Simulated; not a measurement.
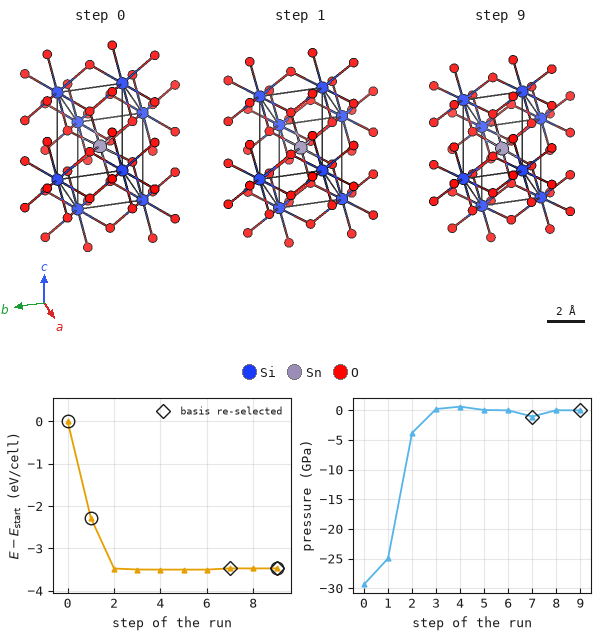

Frames of a relaxation of solid SiSnO4 (built on the NaHoF4-123 type type), marked on the history of the run. Style: ball-and-stick. Shown: the cell of the calculation, from a free direction.

The calculation used DFT, PBEsol, plane waves, PAW. Set-up: plane-wave cutoff 420 eV; k-point mesh 6 × 6 × 4; occupations fermi dirac; smearing width 0.03 eV; no spin polarisation; cell and atoms relaxed; force threshold 0.01 eV/Å; at most 120 steps.

### What happens along the run?

The largest moves relative to the cell, 0.17 Å, are those of O atoms. Si and Sn stay in place. Cell: a = b 3.747 → 3.403 Å (−9.2 %), c 5.392 → 4.880 Å (−9.5 %). Volume −25.3 %. Near-neighbour distances that change, for instance: O–Si 2.363 → 2.043 Å, O–Sn 2.255 → 2.147 Å. Bond angles that change, for instance: Sn–O–Sn 112.4° → 104.8°. The space group stays P4/mmm (No. 123). The energy falls by 3.469 eV per cell of the calculation in 7 accepted moves (9 points after the start). The largest force component goes from 2.1 to 0.00021 eV/Å. Pressure: −29.35 GPa at the start and −0.01 GPa at the end. At 2 points the geometry stayed and the basis and grid were re-selected for the new cell (energy shift of 30.5 meV per cell of the calculation at most each time). Energy changes below include the shifts from bases selected anew. From step 0 to 1: O atoms move most (0.10 Å), volume −11.2 %, energy −2.277 eV per cell of the calculation. From step 1 to 9: O atoms move most (0.07 Å), volume −15.9 %, energy −1.192 eV per cell of the calculation.

The PBEsol relaxation behind this (6 atoms in its input) needed 12 s (wall time) on 2 threads of AMD EPYC 7R13 (Zen 3), with a peak memory of 0.54 GiB. Launch command: `dft run input.yaml --threads 2 --pin off --max-ram 29491MiB --backend cpu --events-out ev --progress --plain --runs-dir out`. The host was shared, so the time is rough. The program was a development build.
